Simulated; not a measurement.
**LiAlO: single-point calculation**

LiAlO (6 atoms in the cell), computed with DFT PBE, scalar-relativistic, plane waves, PAW, spin-polarised.

The structure was made by a generator, so it may or may not be a known phase. Figures and captions count atoms from 1; the log counts them from 0 in places.

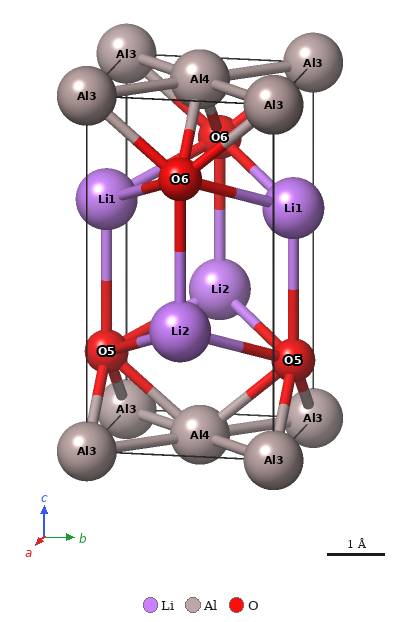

Figure 1. The input geometry (ball-and-stick view of the cell of the calculation, seen slightly off an axis; atoms are numbered from 1 in the order of the input).

**Input**
```yaml
crystal:
  lattice:
    - [3.40819031, 0.0, 0.0]
    - [0.0, 3.40819031, 0.0]
    - [0.0, 0.0, 6.51670493]
  atoms:
    - { symbol: Li, position: [0.5, 0.0, 0.64999998] }
    - { symbol: Li, position: [0.0, 0.5, 0.35000002] }
    - { symbol: Al, position: [0.0, 0.0, 0.0] }
    - { symbol: Al, position: [0.5, 0.5, 0.0] }
    - { symbol: O, position: [0.5, 0.0, 0.222], spin: 1.0 }
    - { symbol: O, position: [0.0, 0.5, 0.778], spin: 1.0 }
basis:
  ecutwfc: 420
kpoints:
  mp_grid: { grid: [6, 6, 4] }
hamiltonian:
  xc: pbe
scf:
  occupations: { method: gaussian, width: 0.1 }
  lower_state_search: "off"
output:
  forces: true
  stress: true
  eigenvalues: true
  populations: true
magnetization:
  spin_polarized: true
```

Command:
```bash
dft run input.yaml --threads 1 --pin off --max-ram 2560MiB --backend cpu --events-out ev --progress --plain --runs-dir out
```

**The program's output**
```
Engine: dft, aarch64-unknown-linux-gnu
Pseudopotentials: kind: paw
Pseudopotential: Li, paw, valence charge 3, recommended cutoff 420 eV (normal), Li.paw
Pseudopotential: Al, paw, valence charge 3, recommended cutoff 420 eV (normal), Al.paw
Pseudopotential: O, paw, valence charge 6, recommended cutoff 420 eV (normal), O.paw
Functional definition: PBE
  parameter kappa = 0.804
  parameter beta = 0.06672455060314922
  exchange = pbe_x(kappa = kappa, mu = beta*pi^2/3)
  correlation = pbe_c(beta = beta)
Crystal: 6 atoms, lattice volume = 75.696 Å³
Basis set: ecut = 420 eV, 1497 PW (Γ), exchange–correlation on 48×48×90 points (8 copies of the dense FFT grid, shifted against one another)
Bands: 19, of which v1, the nominal top of the filled ones, is band 12 counted from 1 (11 counted from 0)
Symmetry: 16 space group operations
Space group: P4/nmm (ITA 129), of the structure as read, at distance tolerance 4.2e-5 Å
Magnetic group: BNS 129.411 (UNI 1071), of the structure as read, at distance tolerance 4.2e-5 Å
k-points: 30 of 144
Non-local potential: Li, projectors of the file, l = 0: 3, l = 1: 2, l = 2: 1
Non-local potential: Al, projectors of the file, l = 0: 2, l = 1: 2, l = 2: 1
Non-local potential: O, projectors of the file, l = 0: 2, l = 1: 2, l = 2: 1
PAW form: soft (Blöchl's): semilocal exchange-correlation on the pseudo side does not see the compensation charge
PAW one-centre angular grid: Li, 110 points (default); XC on 64 Gauss nodes
PAW one-centre angular grid: Al, 110 points (default); XC on 64 Gauss nodes
PAW one-centre angular grid: O, 110 points (default); XC on 64 Gauss nodes
Initial density: superposition of atomic densities (chi_scale 0.1, normalization cell, long waves kept (reshape's long-wave potential 0.15 eV rms))
Starting moments: Σ|m| = 2 μB on 2 of 6 sites
Initial wavefunctions: pseudopotential atomic-orbital guess
Functional: x = pbe(κ = 0.804, μ = 0.2195149727645171), c = pbe(β = 0.06672455060314922)
SCF iter   1: F=—  HF=-2617.978986 eV  |F-HF|=—  |Δ(HF+E_count)|=         —  Δρ=5.82e-2 (↑5.82e-2 ↓2.78e-2)  dr2=2.21e0  dr2_m=9.41e-1  M=0.141 μB ∫|m|=0.708 μB  β_m=0.30  ethr=3.10e-3  ⟨swp⟩=5.7  Hψ=6247  notcnv=0
preconditioner: auto → none  [insulator: Δε(μ)=0.163 eV  Ē_g=8.373 eV  σ=0.100 eV  W_gap=0.70  n_scr=16 (ndim 8)  ℏωp=17.1 eV  f_vac=0.000  D(μ)=0.77/eV (n_scr^D=2)  ε∞_Penn≈5.2]
SCF iter   2: F=—  HF=-2617.825898 eV  |F-HF|=—  |Δ(HF+E_count)|=   1.53e-1  Δρ=3.76e-2 (↑2.58e-2 ↓3.76e-2)  dr2=5.26e-1  dr2_m=5.96e-1  M=0.088 μB ∫|m|=0.532 μB  β_m=0.30  ethr=3.10e-3  ⟨swp⟩=2.2  Hψ=2328  notcnv=0  defer=109
preconditioner: auto → Kerker (q_TF=auto, 2.253 Å⁻¹)  [metal: Δε(μ)=0.028 eV  Ē_g=8.673 eV  σ=0.100 eV  W_gap=0.15  n_scr=16 (ndim 8)  ℏωp=17.1 eV  f_vac=0.000  D(μ)=0.75/eV (n_scr^D=2)]
spin=Collinear: Kerker preconditioning applied to the charge; magnetization (m = ρ↑ − ρ↓) channel mixes plain (no charge-response kernel on spin).
SCF iter   3: F=—  HF=-2617.908029 eV  |F-HF|=—  |Δ(HF+E_count)|=   8.21e-2  Δρ=2.56e-2 (↑2.29e-2 ↓2.56e-2)  dr2=2.63e-1  dr2_m=3.47e-1  M=0.071 μB ∫|m|=0.447 μB  β_m=0.30  ethr=2.19e-3  ⟨swp⟩=1.7  Hψ=1294  notcnv=0  defer=109
SCF iter   4: F=—  HF=-2617.922456 eV  |F-HF|=—  |Δ(HF+E_count)|=   1.44e-2  Δρ=1.91e-2 (↑1.91e-2 ↓1.54e-2)  dr2=2.59e-2  dr2_m=2.03e-1  M=0.071 μB ∫|m|=0.372 μB  β_m=0.30  ethr=1.10e-3  ⟨swp⟩=2.9  Hψ=1963  notcnv=0  defer=109
SCF iter   5: F=—  HF=-2617.963344 eV  |F-HF|=—  |Δ(HF+E_count)|=   4.09e-2  Δρ=1.45e-2 (↑1.24e-2 ↓1.45e-2)  dr2=1.27e-2  dr2_m=1.25e-1  M=0.045 μB ∫|m|=0.310 μB  β_m=0.30  ethr=1.08e-4  ⟨swp⟩=1.7  Hψ=1583  notcnv=0  defer=109
SCF iter   6: F=—  HF=-2617.986513 eV  |F-HF|=—  |Δ(HF+E_count)|=   2.32e-2  Δρ=1.08e-2 (↑1.03e-2 ↓1.08e-2)  dr2=1.08e-3  dr2_m=7.71e-2  M=0.029 μB ∫|m|=0.261 μB  β_m=0.30  ethr=5.29e-5  ⟨swp⟩=1.7  Hψ=1369  notcnv=0  defer=109
SCF iter   7: F=—  HF=-2618.001835 eV  |F-HF|=—  |Δ(HF+E_count)|=   1.53e-2  Δρ=8.37e-3 (↑8.19e-3 ↓8.37e-3)  dr2=3.76e-4  dr2_m=4.75e-2  M=0.020 μB ∫|m|=0.221 μB  β_m=0.30  ethr=4.51e-6  ⟨swp⟩=2.1  Hψ=1700  notcnv=0  defer=108
SCF iter   8: F=—  HF=-2618.010912 eV  |F-HF|=—  |Δ(HF+E_count)|=   9.08e-3  Δρ=6.55e-3 (↑6.53e-3 ↓6.55e-3)  dr2=6.46e-5  dr2_m=2.97e-2  M=0.013 μB ∫|m|=0.188 μB  β_m=0.30  ethr=1.57e-6  ⟨swp⟩=2.0  Hψ=1680  notcnv=0  defer=108
Mixer restart at iter 8: flushing history
spin-set hold released at iteration 8 (site moments contracting): the magnetisation degrees of freedom join the quasi-Newton model from the next iteration; the mixer history was flushed
SCF iter   9: F=—  HF=-2618.016509 eV  |F-HF|=—  |Δ(HF+E_count)|=   5.60e-3  Δρ=5.20e-3 (↑5.18e-3 ↓5.20e-3)  dr2=5.16e-5  dr2_m=1.87e-2  M=0.007 μB ∫|m|=0.159 μB  β_m=0.56  ethr=2.69e-7  ⟨swp⟩=2.2  Hψ=1779  notcnv=0  defer=108
SCF iter  10: F=—  HF=-2618.026105 eV  |F-HF|=—  |Δ(HF+E_count)|=   9.60e-3  Δρ=9.25e-4 (↑9.25e-4 ↓8.27e-4)  dr2=1.11e-5  dr2_m=5.32e-4  M=-0.008 μB ∫|m|=0.055 μB  β_m=0.82  ethr=2.15e-7  ⟨swp⟩=3.1  Hψ=2281  notcnv=0  defer=108
SCF iter  11: F=—  HF=-2618.026624 eV  |F-HF|=—  |Δ(HF+E_count)|=   5.19e-4  Δρ=1.99e-4 (↑9.29e-5 ↓1.99e-4)  dr2=1.71e-5  dr2_m=1.28e-5  M=-0.008 μB ∫|m|=0.023 μB  β_m=0.91  ethr=4.61e-8  ⟨swp⟩=3.7  Hψ=2508  notcnv=0  defer=110
SCF iter  12: F=—  HF=-2618.026694 eV  |F-HF|=—  |Δ(HF+E_count)|=   6.94e-5  Δρ=1.67e-4 (↑1.67e-4 ↓8.52e-5)  dr2=3.07e-5  dr2_m=3.77e-6  M=-0.005 μB ∫|m|=0.015 μB  β_m=0.91  ethr=4.61e-8  ⟨swp⟩=2.4  Hψ=1912  notcnv=0  defer=110
SCF iter  13: F=—  HF=-2618.026722 eV  |F-HF|=—  |Δ(HF+E_count)|=   2.85e-5  Δρ=4.44e-5 (↑3.74e-5 ↓4.44e-5)  dr2=2.36e-7  dr2_m=1.13e-6  M=-0.003 μB ∫|m|=0.009 μB  β_m=0.96  ethr=4.61e-8  ⟨swp⟩=2.0  Hψ=1579  notcnv=0  defer=110
iter 14 did not close the SCF: its close was put off for a magnetic moment that had not settled (scf_convergence_deferred on its scf_iter line)
SCF iter  14: F=-2618.026745 eV  HF=-2618.026745 eV  |F-HF|=9.93e-8  |Δ(HF+E_count)|=   2.24e-5  Δρ=6.20e-6 (↑6.20e-6 ↓5.23e-6)  dr2=1.45e-8  dr2_m=2.14e-8  M=-0.000 μB ∫|m|=0.001 μB  β_m=0.98  ethr=4.17e-10  ⟨swp⟩=10.6  Hψ=6790  notcnv=0
iter 15 did not close the SCF: its close was put off for a magnetic moment that had not settled (scf_convergence_deferred on its scf_iter line)
SCF iter  15: F=-2618.026745 eV  HF=-2618.026745 eV  |F-HF|=2.53e-9  |Δ(HF+E_count)|=   2.34e-7  Δρ=1.70e-6 (↑1.70e-6 ↓1.16e-6)  dr2=5.05e-9  dr2_m=1.19e-9  M=-0.000 μB ∫|m|=0.000 μB  β_m=0.99  ethr=6.04e-11  ⟨swp⟩=2.7  Hψ=4089  notcnv=0
iter 16 did not close the SCF: its close was put off for a magnetic moment that had not settled (scf_convergence_deferred on its scf_iter line)
SCF iter  16: F=-2618.026745 eV  HF=-2618.026745 eV  |F-HF|=1.60e-10  |Δ(HF+E_count)|=   1.09e-8  Δρ=4.33e-7 (↑4.33e-7 ↓2.09e-7)  dr2=5.35e-10  dr2_m=4.47e-11  M=-0.000 μB ∫|m|=0.000 μB  β_m=0.99  ethr=2.10e-11  ⟨swp⟩=1.5  Hψ=3146  notcnv=0
SCF iter  17: F=-2618.026745 eV  HF=-2618.026745 eV  |F-HF|=4.55e-13  |Δ(HF+E_count)|=  3.44e-10  Δρ=5.39e-8 (↑4.17e-8 ↓5.39e-8)  dr2=7.78e-12  dr2_m=1.07e-12  M=0.000 μB ∫|m|=0.000 μB  ethr=2.23e-12  ⟨swp⟩=1.0  Hψ=2900  notcnv=0
WARN: the starting moments were not kept: the SCF closed with an absolute magnetisation of 2.8e-6 μB, where they sum to 2 μB in size (2 sites). That is at most 0.1 of that sum. Measured as dr2_m measures the in/out step, that magnetisation stands 5.4e-13 eV from none, at or under the dr2_threshold of 1.0e-7 eV: it is no larger than a step whose dr2_m would equal this threshold. The system may hold no moment; this SCF shows only that its start led to no more than that. To try another start: raise the starting moments (crystal.atoms[].spin, magnetization.per_species, magnetization.initial_magnetization, or on a non-collinear deck that types none of these the spinor_matrix: blocks that start its atoms; where the total moment is fixed, keep their sum and leave initial_magnetization as it is; typed ones take the place of any that the run laid by itself, positive ones on a crystal's lanthanoids without a Hubbard term where scf.initial_density.shell_occupations: [] is typed) or, if the notice of its spin-set hold's release reads "site moments contracting" or "site moments show no strong build", lengthen the hold (scf.mixing.spin_hold: { on: { confirm: 4 } }). Each may lead to a state that holds a moment. A second SCF, from the converged charge density, with the starting moments and any scf.initial_density.shell_occupations laid on it anew, would have followed, and was not run: the deck does not ask for one (magnetization.retry_lost_moments is false, the default). To let it run, set magnetization.retry_lost_moments: true and run the deck again, where that key's refused combinations let it; where memory then withholds it, that run's warning says so.
SCF 1 converged in 17 iterations: F = -2618.026745 eV  dr2 = 7.78e-12
  greatest PAW one-centre occupation: 1.000 electrons in one spin orbital (limit 2), on the Li atom at site 1 (counted from 0), in its partial waves of l = 0
```

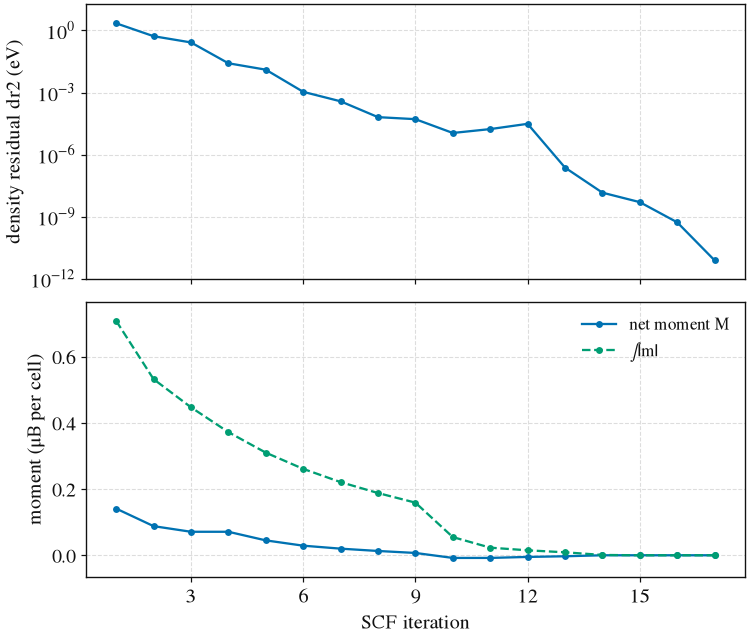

Figure 2. Convergence of the self-consistent field: density residual dr2 and magnetic moment against the SCF iteration. The residual falls almost steadily, with no more than small rises. The net moment goes from 0.1 to 0.0 μB per cell, and ∫|m| falls to zero.

```
SCF converged after 17 iterations
Magnetization: 0.0000 μB (12.0000 up, 12.0000 down)
Absolute magnetization: 0.0000 μB (∫|ρ↑−ρ↓|, with the PAW one-centre terms)
Spin contamination: 0.0000 ħ² per cell (⟨S²⟩ above its minimum at these occupations)
Per-site moments (μB) at R_I (Å): [(1.7415062773933136e-7, 1.0519694178621104), (1.741506277493647e-7, 1.0519694178621104), (-5.630497348272442e-8, 0.9220925911296226), (-5.6304973444458624e-8, 0.9220925911296226), (3.4625582207310982e-9, 0.9220925911296226), (3.462558195022865e-9, 0.9220925911296226)]
Free energy (F): -2618.026745 eV
Harris-Foulkes:  -2618.026745 eV  (|F-HF|=4.55e-13)
Internal energy: -2618.022623 eV  (E = F + TS)
E sigma→0 (E₀):  -2618.024684 eV
Entropy (-TS):   -0.004122 eV (-0.687 meV/atom)
Fermi energy:    6.408107 eV
--- Per-component energies (eV) ---
  E_band       = -189.185945
  E_kinetic    = 441.318667
  E_local      = -1107.321954  (includes V_loc(G=0)·N_el)
  E_nonlocal   = 49.924468
  E_hartree    = 402.751866
  E_xc         = -250.366763
  E_vxc        = -276.304998  (∫ρ·V_xc dr)
  E_paw        = -1291.286688  (= ΣΔE_a)
  E_vpaw       = -102.310544  (= ΣTr[D̂ρ^β])
  E_aug_tail   = 0.004632  (compensation charges beyond the density's cutoff)
  E_ewald      = -863.046852
  E_smearing   = -0.004122  (= −TS)
  E_closure    = -0.000000  (closes the sum)
  Σ components = -2618.026745   (vs F -2618.026745, Δ=0.00e0)
--- Forces (eV/Å), atoms counted from 1 ---
  atom   1  Li     0.00000000     0.00000000     0.04986442
  atom   2  Li    -0.00000000     0.00000000    -0.04986442
  atom   3  Al     0.00000000     0.00000000    -0.00000000
  atom   4  Al    -0.00000000     0.00000000     0.00000000
  atom   5  O      0.00000000     0.00000000     1.53353925
  atom   6  O     -0.00000000     0.00000000    -1.53353925
  max |Σ_I F_I| component: 0.00e0 eV/Å
--- Stress (GPa, compression-positive) ---
        4.931802      -0.000000      -0.000000
       -0.000000       4.931802      -0.000000
       -0.000000      -0.000000       1.345643
  P = ⅓ Tr σ = 3.7364 GPa (37.364 kbar)
--- Band table (eV; the first three rows and the last of 60) ---
  k-point 0 ↑: bands = ["-40.9678", "-40.9580", "-13.1612", "-12.7459", "-2.6707", "1.3218", "1.3218", "1.5958", "2.0426", "2.0426", "3.0521", "4.8965", "7.8005", "9.4164", "9.4164", "10.2040", "11.8047", "12.7767", "13.1205"]
  k-point 1 ↑: bands = ["-40.9678", "-40.9580", "-13.1538", "-12.7552", "-2.6197", "1.2487", "1.3409", "1.3409", "2.0175", "2.0175", "3.5765", "4.8684", "7.3577", "9.4316", "9.4316", "10.2780", "11.5373", "12.5142", "14.0782"]
  k-point 2 ↑: bands = ["-40.9678", "-40.9580", "-13.1460", "-12.7648", "-2.5658", "0.9924", "1.3615", "1.3615", "1.9904", "1.9904", "4.0972", "4.8092", "6.8810", "9.4467", "9.4467", "10.3637", "11.4232", "12.2679", "14.0047"]
  k-point 29 ↓: bands = ["-40.9595", "-40.9595", "-12.5408", "-12.5408", "-0.8218", "-0.8218", "0.4115", "0.4115", "0.4894", "0.4894", "5.0090", "5.0090", "7.2621", "7.2621", "9.7198", "9.7198", "12.1073", "12.1073", "13.3968"]
--- Löwdin populations: 6 sites ---
  site symbol       q [e]    m [muB]
     0     Li      2.3186     0.0000
     1     Li      2.3186     0.0000
     2     Al      2.5995    -0.0000
     3     Al      2.5995    -0.0000
     4      O      6.8713     0.0000
     5      O      6.8713     0.0000
  spilling = 0.017558 (of n_electrons = 24.000000)
```

**File populations.tsv**
```
# site	symbol	l	j	q_up	q_dn
# orbitals = lowdin
# n_electrons = 24.000000
# spilling = 0.017558
0	Li	0_1S	-	0.980434	0.980434
0	Li	0_2S	-	0.178852	0.178851
1	Li	0_1S	-	0.980434	0.980434
1	Li	0_2S	-	0.178852	0.178851
2	Al	0_3S	-	0.324650	0.324651
2	Al	1_3P	-	0.975082	0.975082
3	Al	0_3S	-	0.324650	0.324651
3	Al	1_3P	-	0.975082	0.975082
4	O	0_2S	-	0.938498	0.938498
4	O	1_2P	-	2.497135	2.497135
5	O	0_2S	-	0.938498	0.938498
5	O	1_2P	-	2.497135	2.497135
```

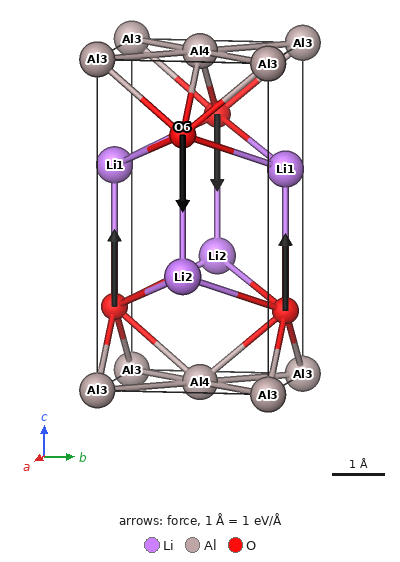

Figure 3. Forces on the atoms as black arrows (ball-and-stick view of the cell of the calculation, seen slightly off an axis; atoms are numbered from 1 in the order of the input); the smallest are left out. The largest act on O5, O6 (1.53 eV/Å). The geometry is not a stationary point of this energy.

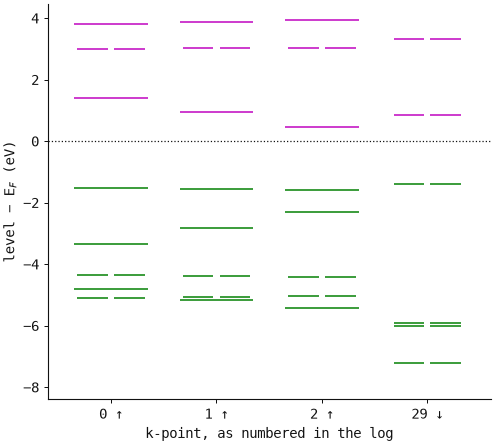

Figure 4. Kohn–Sham levels near the Fermi level (dotted) at the few k-points that the log prints; levels within 0.02 eV of each other stand side by side. The system is metallic on the full mesh.

**Summary**

```json
{"quantity": "outcome", "value": "converged"}
{"quantity": "space group (tolerance 0.01 Å)", "value": "P4/nmm (129)"}
{"quantity": "electrons treated", "value": "24"}
{"quantity": "free energy", "value": "−2618.0267 eV"}
{"quantity": "Fermi energy", "value": "6.408 eV"}
{"quantity": "gap on the k-point mesh", "value": "none (metallic)"}
{"quantity": "net moment of the cell", "value": "0.00 μB"}
{"quantity": "integrated absolute moment", "value": "0.00 μB"}
{"quantity": "pressure", "value": "3.74 GPa"}
{"quantity": "largest force (length of the vector)", "value": "1.534 eV/Å"}
{"quantity": "hardware", "value": "1 thread of Arm Neoverse V2, 24 GiB of memory available, shared host"}
{"quantity": "wall time", "value": "8.1 s"}
{"quantity": "peak memory", "value": "0.35 GiB"}
```

**Remarks**

The program warns: some starting moments were not kept.
